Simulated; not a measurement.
# SrHfO3 (model cell, started as cubic perovskite with Hf in the octahedra): following an unstable mode

Which phase does SrHfO3 (model cell, started as cubic perovskite with Hf in the octahedra) fall into along its unstable mode, and how much energy does it gain?

Main program and level: unnamed code; DFT PBEsol, scalar-relativistic, plane waves, PAW; PAW set soft_1.

The structure was built from a prototype and need not be the compound's stable phase.

## Step 1: The starting structure

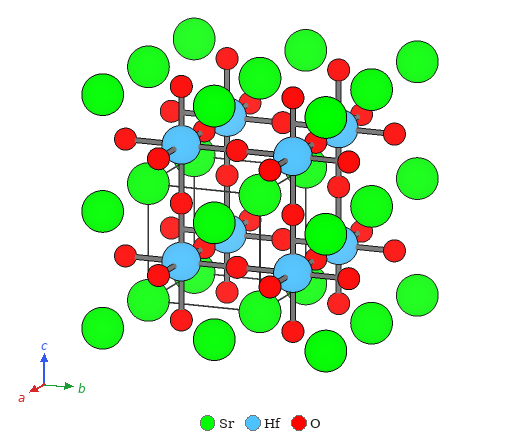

Start, viewed slightly off an axis; strontium green, hafnium blue, oxygen red. 2×2×2 cells are drawn. Some periodic images of atoms are drawn too.

## Step 2: Response at finite wavevector

The cell comes from relaxations at this level that are not shown. Stability and thermal properties need the whole zone. Linear response on a 4×4×4 q mesh gives force constants as far as a supercell of that size would, and the tensors from the zone-centre run are typed in so that the long-range dipole term is interpolated apart.

The input, input.yaml:

```yaml
crystal:
  lattice:
    - [4.1062838629, 0.0, 0.0]
    - [0.0, 4.1062838629, 0.0]
    - [0.0, 0.0, 4.1062838629]
  atoms:
    - { symbol: Sr, position: [0.0, 0.0, 0.0] }
    - { symbol: Hf, position: [0.5, 0.5, 0.5] }
    - { symbol: O, position: [0.5, 0.5, 0.0] }
    - { symbol: O, position: [0.5, 0.0, 0.5] }
    - { symbol: O, position: [0.0, 0.5, 0.5] }
kpoints:
  mp_grid: { grid: [8, 8, 8] }
hamiltonian:
  xc: pbesol
  pseudopotentials: { kind: paw, paw: { folder: soft_1 }, xc_functional: pbe }
scf:
  occupations: { method: fixed }
output:
  eigenvalues: true
phonons:
  method: dfpt
  qmesh: [4, 4, 4]
  temperatures: { t_max: 1000, t_step: 50 }
  qpath:
    path:
      - [[0.0, 0.0, 0.0], [0.0, 0.5, 0.0], [0.5, 0.5, 0.0], [0.0, 0.0, 0.0], [0.5, 0.5, 0.5], [0.0, 0.5, 0.0]]
      - [[0.5, 0.5, 0.5], [0.5, 0.5, 0.0]]
    npoints: 10
  non_analytic_term:
    high_frequency_dielectric_tensor: [[4.4716, 0.0, 0.0], [0.0, 4.4716, 0.0], [0.0, 0.0, 4.4716]]
    born_effective_charges:
      - { species: Sr, tensor: [[2.5895, 0.0, 0.0], [0.0, 2.5895, 0.0], [0.0, 0.0, 2.5895]] }
      - { species: Hf, tensor: [[5.7673, 0.0, 0.0], [0.0, 5.7673, 0.0], [0.0, 0.0, 5.7673]] }
      - { species: O, tensor: [[-1.8567, 0.0, 0.0], [0.0, -1.8567, 0.0], [0.0, 0.0, -4.6434]] }
      - { species: O, tensor: [[-1.8567, 0.0, 0.0], [0.0, -4.6434, 0.0], [0.0, 0.0, -1.8567]] }
      - { species: O, tensor: [[-4.6434, 0.0, 0.0], [0.0, -1.8567, 0.0], [0.0, 0.0, -1.8567]] }
    source: "zone-centre run at this cell"
```

Started as:

```bash
dft run input.yaml --threads 8 --pin off --max-ram 16384MiB --backend cpu --events-out ev --progress --plain --runs-dir out
```

Numbers of over 12 decimals in the logs are rounded to 6 here.

What it wrote:

```text
Engine: dft, x86_64-unknown-linux-gnu
Pseudopotentials: kind: paw
Pseudopotential: Sr, paw, valence charge 10, recommended cutoff 420 eV (normal), soft_1/Sr.paw
Pseudopotential: Hf, paw, valence charge 26, recommended cutoff 420 eV (normal), soft_1/Hf.paw
Pseudopotential: O, paw, valence charge 6, recommended cutoff 420 eV (normal), soft_1/O.paw
Functional definition: PBEsol
  exchange = pbesol_x
  correlation = pbesol_c
Crystal: 5 atoms, lattice volume = 69.238 Å³
Basis set: ecut = 420 eV, 1357 PW (Γ), exchange–correlation on 60×60×60 points (8 copies of the dense FFT grid, shifted against one another)
Bands: 33, of which v1, the nominal top of the filled ones, is band 27 counted from 1 (26 counted from 0)
Symmetry: 48 space group operations
k-points: 35 of 512
Non-local potential: Sr, projectors of the file, l = 0: 3, l = 1: 2, l = 2: 2
Non-local potential: Hf, projectors of the file, l = 0: 3, l = 1: 2, l = 2: 2, l = 3: 3
Non-local potential: O, projectors of the file, l = 0: 2, l = 1: 2, l = 2: 1
PAW form: soft (Blöchl's): semilocal exchange-correlation on the pseudo side does not see the compensation charge
PAW frozen core: Sr, regenerated for the run's functional, and the local potential with it (the file was generated under x = pbe(κ = 0.804, μ = 0.219515), c = pbe(β = 0.066725))
PAW frozen core: Hf, regenerated for the run's functional, and the local potential with it (the file was generated under x = pbe(κ = 0.804, μ = 0.219515), c = pbe(β = 0.066725))
PAW frozen core: O, regenerated for the run's functional, and the local potential with it (the file was generated under x = pbe(κ = 0.804, μ = 0.219515), c = pbe(β = 0.066725))
PAW one-centre angular grid: Sr, 110 points (default); XC on 64 Gauss nodes
PAW one-centre angular grid: Hf, 590 points (default); XC on 64 Gauss nodes
PAW one-centre angular grid: O, 110 points (default); XC on 64 Gauss nodes
Initial density: superposition of atomic densities (chi_scale 0.1, normalization cell, long waves kept (reshape's long-wave potential 0.00 eV rms))
Initial wavefunctions: pseudopotential atomic-orbital guess
Functional: x = pbesol(κ = 0.804, μ = 0.123457), c = pbesol(β = 0.046)
SCF iter   1: F=—  HF=-20784.020234 eV  |F-HF|=—  |Δ(HF+E_count)|=         —  Δρ=9.19e-2  dr2=4.77e0  ethr=3.10e-3  ⟨swp⟩=5.1  Hψ=4333  notcnv=0  defer=110
preconditioner: auto → Resta (q_TF=auto, 2.618 Å⁻¹)  ε∞=4.7  [insulator: Δε(μ)=2.194 eV  Ē_g=15.450 eV  n_scr=18 (ndim 8)  ℏωp=29.6 eV  f_vac=0.000  ε∞_Penn≈4.7]
SCF iter   2: F=—  HF=-20782.961018 eV  |F-HF|=—  |Δ(HF+E_count)|=    1.06e0  Δρ=3.39e-2  dr2=6.99e-1  ethr=3.10e-3  ⟨swp⟩=2.8  Hψ=2571  notcnv=0  defer=108
SCF iter   3: F=—  HF=-20782.799198 eV  |F-HF|=—  |Δ(HF+E_count)|=   1.62e-1  Δρ=1.87e-2  dr2=2.09e-1  ethr=1.29e-3  ⟨swp⟩=2.0  Hψ=1750  notcnv=0  defer=119
SCF iter   4: F=—  HF=-20782.772933 eV  |F-HF|=—  |Δ(HF+E_count)|=   2.63e-2  Δρ=6.12e-3  dr2=1.36e-2  ethr=3.88e-4  ⟨swp⟩=3.0  Hψ=2195  notcnv=0  defer=127
SCF iter   5: F=—  HF=-20782.779738 eV  |F-HF|=—  |Δ(HF+E_count)|=   6.81e-3  Δρ=2.40e-3  dr2=3.41e-3  ethr=2.51e-5  ⟨swp⟩=2.0  Hψ=1945  notcnv=0  defer=134
SCF iter   6: F=—  HF=-20782.780306 eV  |F-HF|=—  |Δ(HF+E_count)|=   5.68e-4  Δρ=4.08e-4  dr2=1.17e-4  ethr=6.32e-6  ⟨swp⟩=2.2  Hψ=2124  notcnv=0  defer=134
SCF iter   7: F=—  HF=-20782.780468 eV  |F-HF|=—  |Δ(HF+E_count)|=   1.61e-4  Δρ=1.60e-4  dr2=1.91e-5  ethr=2.16e-7  ⟨swp⟩=2.0  Hψ=2046  notcnv=0  defer=119
SCF iter   8: F=—  HF=-20782.780490 eV  |F-HF|=—  |Δ(HF+E_count)|=   2.28e-5  Δρ=5.23e-5  dr2=2.21e-6  ethr=3.54e-8  ⟨swp⟩=2.0  Hψ=1972  notcnv=0  defer=87
SCF iter   9: F=—  HF=-20782.780491 eV  |F-HF|=—  |Δ(HF+E_count)|=   5.15e-7  Δρ=1.11e-5  dr2=1.12e-7  ethr=4.10e-9  ⟨swp⟩=2.3  Hψ=1942  notcnv=0  defer=73
SCF iter  10: F=—  HF=-20782.780491 eV  |F-HF|=—  |Δ(HF+E_count)|=   3.14e-9  Δρ=1.62e-6  dr2=1.33e-9  ethr=2.07e-10  ⟨swp⟩=2.2  Hψ=1883  notcnv=0  defer=73
SCF iter  11: F=—  HF=-20782.780491 eV  |F-HF|=—  |Δ(HF+E_count)|=  5.86e-10  Δρ=2.51e-7  dr2=3.14e-11  ethr=2.46e-12  ⟨swp⟩=2.2  Hψ=2046  notcnv=0  defer=73
SCF iter  12: F=-20782.780491 eV  HF=-20782.780491 eV  |F-HF|=3.64e-12  |Δ(HF+E_count)|=  3.27e-11  Δρ=9.94e-8  dr2=4.26e-12  ethr=1.00e-12  ⟨swp⟩=15.6  Hψ=7935  notcnv=0
SCF 1 converged in 12 iterations: F = -20782.780491 eV  dr2 = 4.26e-12
  greatest PAW one-centre occupation: 0.999 electrons in one spin orbital (limit 2), on the Hf atom at site 1 (counted from 0), in its partial waves of l = 0
NSCF: frozen V_eff on 35 k-points
NSCF: frozen V_eff on 125 k-points
DFPT response loops at q = (0, 0, 0) (fractional): preconditioner auto → none (the input reference at scf.mixing.eps_inf says where Resta's filter doesn't serve); β = 0.50; Broyden in place of MSR1
NSCF: frozen V_eff on 400 k-points
DFPT response loops at q = (0, 0, 0.25) (fractional): preconditioner auto → Resta (q_TF=auto, 2.618 Å⁻¹)  ε∞=4.0 (no band partly filled); β = 1.00, the filter's whole step (`scf.mixing.beta` (0.50) is not read by the response loops at its default; to damp them type it under 1.00, their step now; it binds the ground state too); Broyden in place of MSR1
NSCF: frozen V_eff on 250 k-points
DFPT response loops at q = (0, 0, -0.5) (fractional): mixed as the last ones told, above
NSCF: frozen V_eff on 640 k-points
DFPT response loops at q = (0, 0.25, 0.25) (fractional): mixed as the last ones told, above
NSCF: frozen V_eff on 400 k-points
DFPT response loops at q = (0, 0.25, -0.5) (fractional): mixed as the last ones told, above
NSCF: frozen V_eff on 250 k-points
DFPT response loops at q = (0, -0.5, -0.5) (fractional): mixed as the last ones told, above
NSCF: frozen V_eff on 1024 k-points
DFPT response loops at q = (0.25, 0.25, 0.25) (fractional): preconditioner auto → none (the input reference at scf.mixing.eps_inf says where Resta's filter doesn't serve); β = 0.50; Broyden in place of MSR1
NSCF: frozen V_eff on 640 k-points
DFPT response loops at q = (0.25, 0.25, -0.5) (fractional): preconditioner auto → Resta (q_TF=auto, 2.618 Å⁻¹)  ε∞=4.0 (no band partly filled); β = 1.00, the filter's whole step (`scf.mixing.beta` (0.50) is not read by the response loops at its default; to damp them type it under 1.00, their step now; it binds the ground state too); Broyden in place of MSR1
NSCF: frozen V_eff on 400 k-points
DFPT response loops at q = (0.25, -0.5, -0.5) (fractional): mixed as the last ones told, above
NSCF: frozen V_eff on 250 k-points
DFPT response loops at q = (-0.5, -0.5, -0.5) (fractional): preconditioner auto → none (the input reference at scf.mixing.eps_inf says where Resta's filter doesn't serve); β = 0.50; Broyden in place of MSR1
SCF converged after 12 iterations
Free energy (F): -20782.780491 eV
Harris-Foulkes:  -20782.780491 eV  (|F-HF|=3.64e-12)
Internal energy: -20782.780491 eV  (E = F + TS)
E sigma→0 (E₀):  -20782.780491 eV
Fermi energy:    10.345011 eV
--- Per-component energies (eV) ---
  E_band       = -152.105945
  E_kinetic    = 1145.111498
  E_local      = -9516.764070  (includes V_loc(G=0)·N_el)
  E_nonlocal   = 464.287195
  E_hartree    = 4341.767244
  E_xc         = -651.961655
  E_vxc        = -684.173440  (∫ρ·V_xc dr)
  E_paw        = -10692.053282  (= ΣΔE_a)
  E_vpaw       = -244.103981  (= ΣTr[D̂ρ^β])
  E_aug_tail   = 0.002306  (compensation charges beyond the density's cutoff)
  E_ewald      = -5874.660994
  E_core_change = 1.491268  (= ΣΔE_core)
  E_smearing   = -0.000000  (= −TS)
  E_closure    = -0.000000  (closes the sum)
  Σ components = -20782.780491   (vs F -20782.780491, Δ=0.00e0)
--- Band table (eV; the first three rows and the last of 35) ---
  k-point 0: bands = [... 23 lower, 9.3642, 10.1688, 10.1688, 10.1688, 14.0688, 14.0688, 14.0688, 14.9098, ... 2 higher]
  k-point 1: bands = [... 23 lower, 9.2507, 9.6536, 10.1140, 10.1140, 14.1370, 14.4582, 14.4582, 15.2569, ... 2 higher]
  k-point 2: bands = [... 23 lower, 8.8338, 9.0007, 10.0326, 10.0326, 14.3197, 15.3858, 15.3858, 15.9445, ... 2 higher]
  k-point 34: bands = [... 23 lower, 6.8128, 10.3450, 10.3450, 10.3450, 16.5496, 16.5496, 16.5496, 18.6046, ... 2 higher]
--- Phonons (Γ-DFPT): 4 representative perturbations + reference (Σ response iterations 12) ---
  ASR residual: 8.196e-5 → 0.000e0 eV/Å²; symmetrization residual: 2.238e-6 eV/Å²
  ASR residual per site (eV/Å²): 4.76e-5 2.72e-5 8.20e-5 8.20e-5 8.20e-5
  Γ frequencies (cm⁻¹): -58.74 -58.74 -58.74 0.00 0.00 0.00 120.15 120.15 120.15 179.47 179.47 179.47 587.68 587.68 587.68
--- Phonons (arbitrary-q DFPT): 10 irreducible q on the 4×4×4 mesh ---
  q = [0.0000, 0.0000, 0.0000] (star 1, of the zone-centre solve; hermiticity 2.46e-7, symmetrization 8.84e-13): -58.74 -58.74 -58.74 -0.00 0.00 0.00 120.15 120.15 120.15 179.47 179.47 179.47 587.68 587.68 587.68
  q = [0.0000, 0.0000, 0.2500] (star 6, 9 solved perturbations in 1560 linear systems a pass and spin channel, the states on 200 of 512 k-point pairs; hermiticity 2.08e-7, symmetrization 4.85e-13): -14.22 -14.22 51.58 51.58 114.11 144.64 149.16 153.07 153.07 201.88 201.88 360.90 583.82 583.82 777.64
  q = [0.0000, 0.0000, -0.5000] (star 3, 9 solved perturbations in 975 linear systems a pass and spin channel, the states on 125 of 512 k-point pairs; hermiticity 1.82e-7, symmetrization 1.22e-12): 46.17 46.17 64.77 64.77 144.50 156.89 156.89 170.93 176.88 240.47 240.47 372.11 579.62 579.62 798.23
  q = [0.0000, 0.2500, 0.2500] (star 12, 9 solved perturbations in 2460 linear systems a pass and spin channel, the states on 320 of 512 k-point pairs; hermiticity 1.10e-7, symmetrization 2.44e-13): -60.95 38.94 39.05 84.85 88.75 130.30 140.60 194.48 205.50 239.97 250.84 370.40 580.02 624.30 798.74
  q = [0.0000, 0.2500, -0.5000] (star 12, 15 solved perturbations on 200 of 512 k-point pairs; hermiticity 9.18e-8, symmetrization 4.68e-14): -85.77 43.05 55.93 61.66 96.89 134.42 171.40 200.84 241.11 259.02 286.45 379.30 575.87 631.05 818.37
  q = [0.0000, -0.5000, -0.5000] (star 3, 9 solved perturbations in 975 linear systems a pass and spin channel, the states on 125 of 512 k-point pairs; hermiticity 1.44e-7, symmetrization 2.59e-13): -163.57 -19.41 -19.41 63.97 104.61 166.96 166.96 241.82 241.82 301.89 301.89 386.78 571.78 649.77 838.42
  q = [0.2500, 0.2500, 0.2500] (star 8, 4 solved perturbations in 1376 linear systems a pass and spin channel, the states on 512 of 512 k-point pairs; hermiticity 4.54e-8, symmetrization 4.36e-13): -70.51 -39.10 -39.10 66.38 66.38 76.74 178.97 192.05 192.05 299.07 299.07 370.84 620.20 620.20 817.39
  q = [0.2500, 0.2500, -0.5000] (star 12, 9 solved perturbations in 2460 linear systems a pass and spin channel, the states on 320 of 512 k-point pairs; hermiticity 1.28e-7, symmetrization 2.84e-12): -108.27 -67.71 -17.48 57.97 59.78 80.58 182.17 186.06 238.74 314.86 327.49 375.25 616.02 632.65 835.18
  q = [0.2500, -0.5000, -0.5000] (star 6, 9 solved perturbations in 1560 linear systems a pass and spin channel, the states on 200 of 512 k-point pairs; hermiticity 1.24e-7, symmetrization 1.11e-13): -169.74 -93.22 -93.22 67.43 67.80 67.80 177.61 236.12 236.12 342.54 342.54 376.40 618.53 645.13 852.00
  q = [-0.5000, -0.5000, -0.5000] (star 1, 4 solved perturbations in 350 linear systems a pass and spin channel, the states on 125 of 512 k-point pairs; hermiticity 1.73e-7, symmetrization 6.30e-12): -175.82 -175.82 -175.82 68.28 68.28 68.28 230.32 230.32 230.32 365.51 365.51 365.51 640.43 640.43 866.04
  sum rule: each row above includes the acoustic sum rule's correction from the zone centre's row sums; it moved no ω² by more than (1.18 cm⁻¹)²
  mesh force constants: q→R imaginary residual 1.28e-18; ASR residual 8.196e-5 → 0.000e0 eV/Å²; symmetrization residual 2.132e-14 eV/Å²
  interpolated dispersion: 63 rows × 15 modes
  density of states and harmonic sums: on the 16×16×16 q-mesh, interpolated from the force constants of a 4×4×4 supercell (with the dipole–dipole term of supplied tensors)
  largest difference from the sums on the solved wave vectors: F 1.00e-1 eV, S 1.35e-4 and C_V 3.45e-5 eV/K
  zero-point energy: 0.239803 eV/cell   skipped modes (ω ≤ 0): 292, of them read as no rigid motion or as one in doubt: 289 (1.660e0 modes/cell left out, lowest -175.82 cm⁻¹)   left out of the sums: 1.11e-1 of the cell's modes: C_V's classical limit lies that fraction below 3 k_B per atom; for a crystal, a wire or a layer, F and S can be off by more, and a phonons.interpolated_qmesh denser along its periods is the remedy for the sampling
```

It took 11 min on 8 threads of Intel Xeon at 2.70GHz, shared host; peak memory 2.9 GiB.

Numbers from this step:

```
gap on the k-mesh                                       : 3.724 eV
volume per atom                                         : 13.85 Å³
sum-rule residual before enforcement                    : 8.20e-5 eV/Å²
lowest frequency on the path                            : -175.8 cm⁻¹
point group                                             : m-3m
highest frequency on the path or at a solved wavevector : 866.0 cm⁻¹
highest optical mode at the zone centre (no LO-TO term) : 587.7 cm⁻¹
lowest optical zone-centre mode                         : -58.74 cm⁻¹
lowest mode on the q mesh (acoustic modes at Γ apart)   : -175.8 cm⁻¹
```

Frequencies (cm⁻¹) solved at each irreducible wavevector; negative means imaginary. Frequencies by wavevector, by row:

```
q in reciprocal lattice units  star  mode 1  mode 2  mode 3  mode 4  mode 13  mode 14  mode 15
                        0 0 0     1   -58.7   -58.7   -58.7       0    587.7    587.7    587.7
                     0 0 0.25     6   -14.2   -14.2    51.6    51.6    583.8    583.8    777.6
                     0 0 -0.5     3    46.2    46.2    64.8    64.8    579.6    579.6    798.2
                  0 0.25 0.25    12     -61    38.9      39    84.8      580    624.3    798.7
                  0 0.25 -0.5    12   -85.8      43    55.9    61.7    575.9      631    818.4
                  0 -0.5 -0.5     3  -163.6   -19.4   -19.4      64    571.8    649.8    838.4
               0.25 0.25 0.25     8   -70.5   -39.1   -39.1    66.4    620.2    620.2    817.4
               0.25 0.25 -0.5    12  -108.3   -67.7   -17.5      58      616    632.6    835.2
               0.25 -0.5 -0.5     6  -169.7   -93.2   -93.2    67.4    618.5    645.1      852
               -0.5 -0.5 -0.5     1  -175.8  -175.8  -175.8    68.3    640.4    640.4      866
```

Interpolated from a 4×4×4 q mesh, with the LO-TO term (at Γ the limit along the path; where Γ stands inside the path, tables give the limit on arrival). The phonon branches at the labelled points (cm⁻¹):

```
    point  branch 1  branch 2  branch 3  branch 4  branch 12  branch 13  branch 14  branch 15
        Γ       -59       -59         0         0        348        588        588        752
        X        46        46        65        65        372        580        580        798
        M      -164       -19       -19        64        387        572        650        838
        Γ       -59       -59         0         0        348        588        588        752
        R      -176      -176      -176        68        366        640        640        866
        X        46        46        65        65        372        580        580        798
jump to R      -176      -176      -176        68        366        640        640        866
        M      -164       -19       -19        64        387        572        650        838
```

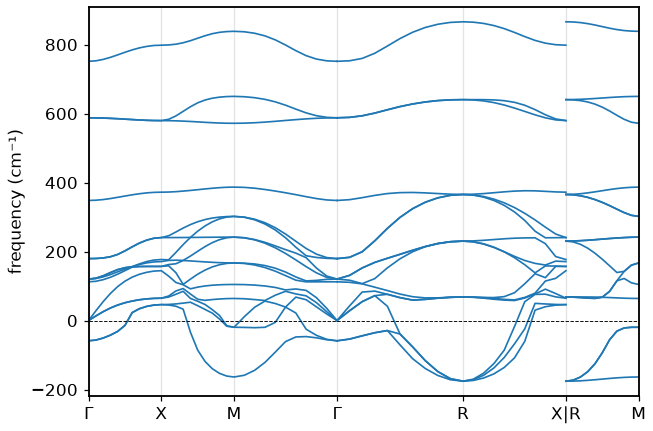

Phonon branches along the path.

Symmetry leaves 10 wavevectors to solve. The lowest mode among them, the acoustic zeros apart, lies at q = (-0.5, -0.5, -0.5) and is imaginary, 175.8i cm⁻¹, so the energy falls along it.

## Step 3: The mode frozen in, largest atomic shift 0 Å

The mode followed lies at q = (-0.5, -0.5, -0.5) with frequency 175.8i cm⁻¹ and is 3-fold degenerate, the softest among the wavevectors solved. At small amplitude the distorted cell has space group no. 167 by a symmetry search on the positions. The undistorted cell that holds it gives the zero of energy on the same k mesh.

System of this step: SrHfO3 (model cell, started as cubic perovskite with Hf in the octahedra). Symmetry: Pm-3m, No. 221, cubic system. The conventional cell has a = 4.106 Å, b = 4.106 Å, c = 4.106 Å, α = 90.00°, β = 90.00°, γ = 90.00°. Sr has 12 O at 2.90 Å nearest. Hf has 6 O at 2.05 Å nearest. O has 2 Hf at 2.05 Å and 4 Sr at 2.90 Å nearest. Farther neighbours and most contacts between anions are not listed.

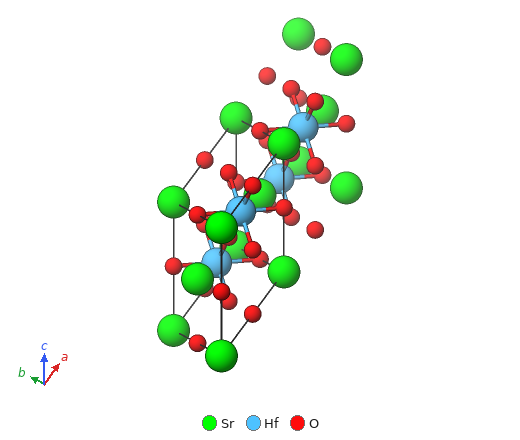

The cell of this step (strontium green, hafnium blue, oxygen red). 2×1×1 cells are drawn. Some periodic images of atoms are drawn too.

The input, input.yaml:

```yaml
crystal:
  lattice:
    - [4.1062838629, 4.1062838629, 0.0]
    - [4.1062838629, 0.0, 4.1062838629]
    - [4.1062838629, 0.0, -4.1062838629]
  atoms:
    - { symbol: Sr, position: [0.0, 0.5, 0.5] }
    - { symbol: Sr, position: [0.0, 0.0, 0.0] }
    - { symbol: Hf, position: [0.5, 0.25, 0.75] }
    - { symbol: Hf, position: [0.5, 0.75, 0.25] }
    - { symbol: O, position: [0.5, 0.5, 0.5] }
    - { symbol: O, position: [0.5, 0.0, 0.0] }
    - { symbol: O, position: [0.0, 0.0, 0.5] }
    - { symbol: O, position: [0.0, 0.5, 0.0] }
    - { symbol: O, position: [0.5, 0.0, 0.5] }
    - { symbol: O, position: [0.5, 0.5, 0.0] }
kpoints:
  mp_grid: { grid: [6, 6, 6] }
hamiltonian:
  xc: pbesol
  pseudopotentials: { kind: paw, paw: { folder: soft_1 }, xc_functional: pbe }
scf:
  occupations: { method: gaussian, width: 0.02 }
output:
  forces: true
  stress: true
  eigenvalues: true
```

What it wrote:

```text
[...]
Crystal: 10 atoms, lattice volume = 138.477 Å³
Basis set: ecut = 420 eV, 2733 PW (Γ), exchange–correlation on 80×80×80 points (8 copies of the dense FFT grid, shifted against one another)
Bands: 65, of which v1, the nominal top of the filled ones, is band 54 counted from 1 (53 counted from 0)
Symmetry: 96 space group operations
[...]
k-points: 16 of 216
[...]
k-point 0: bands = [... 50 lower, 10.1688, 10.3450, 10.3450, 10.3450, 14.0688, 14.0688, 14.0688, 14.9098, ... 5 higher]
  k-point 1: bands = [... 50 lower, 9.9441, 10.1776, 10.1776, 10.2719, 14.4147, 14.4306, 14.4306, 15.3646, ... 5 higher]
  k-point 2: bands = [... 50 lower, 9.5895, 9.8224, 9.8224, 10.0781, 15.1457, 15.1457, 15.3157, 16.2644, ... 5 higher]
  k-point 15: bands = [... 50 lower, 9.4233, 9.5665, 9.7881, 10.0774, 15.2339, 16.3554, 16.7054, 16.8808, ... 5 higher]
[key lines of the parts left out:]
SCF converged after 10 iterations
Free energy (F): -41565.561177 eV
Fermi energy:    12.206928 eV
P = ⅓ Tr σ = -0.0055 GPa (-0.055 kbar)
```

Elapsed: 3 s, on 8 threads; peak memory 0.76 GiB; 16 s of CPU time.

This step gave:

| Quantity | Value |
| --- | --- |
| pressure | -0.005515 GPa |
| energy from the undistorted cell | 0 meV/atom |

At this level the gap is 3.72 eV on the k-mesh of the self-consistent run, which can miss the band edges.

(Continued in part 2 of 3.)

[Logs are printed without paths, hosts, clocks, repeated set-up lines and the standing remarks that a program may print on its own settings, such as how far it seeks lower states.]

[Hosts, paths, dates, database ids (printed as entryN), source tags and the programs' standing remarks are cut or masked in the printed files.]
